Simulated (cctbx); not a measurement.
# Structure factors of MnI₂: free atoms against the crystal

MnI₂ in the trigonal space group P3̄m1, with a = 4.184 Å and c = 7.696 Å. Static structure factors of the conventional cell, from a PBE density from GPAW (a 450 eV cutoff and 5 × 5 × 3 k-points), are set against those of free spherical atoms at the same places. The cell and the atoms were relaxed with PBE first. The run is spin-polarised and started ferromagnetic.

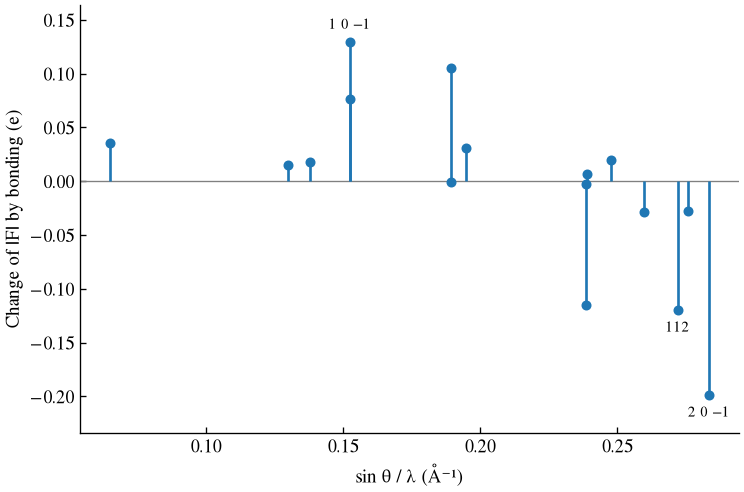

Among the reflections shown the largest change is on 2 0 −1: |F| goes from 55.59 to 55.40 e, a change of −0.4 %.

```
reflection  d (Å)  free atoms (e)  crystal (e)  change (e)
       001  7.696           47.14        47.17       0.036
       002  3.848           63.02        63.04       0.015
       100  3.624           25.37        25.39       0.018
       101  3.278           66.54        66.62       0.076
    1 0 −1  3.278           87.14        87.27       0.129
       102  2.638           24.92        24.92      −0.001
    1 0 −2  2.638           90.89        91.00       0.105
       003  2.566           35.08        35.11       0.031
```

Whether MnI₂ takes this structure at room conditions isn't tested here.

Unless a measurement is named, the values are calculated.

Measured cost of this study's runs, whether or not they are used above (MnI2), all on 1 thread of Intel Xeon at 2.80GHz (Skylake/Cascade Lake), shared host:

| program | run | level | atoms | k-mesh | cutoff | wall time |
| --- | --- | --- | --- | --- | --- | --- |
| GPAW | SCF and density | PBE, spin-polarised | 3 | 5×5×3 | 450 eV | 53 s |
| cctbx | structure factors | – | – | – | – | 0.89 s |

Each time is that of one step. Some steps read the files of earlier runs, which need not all be listed here.
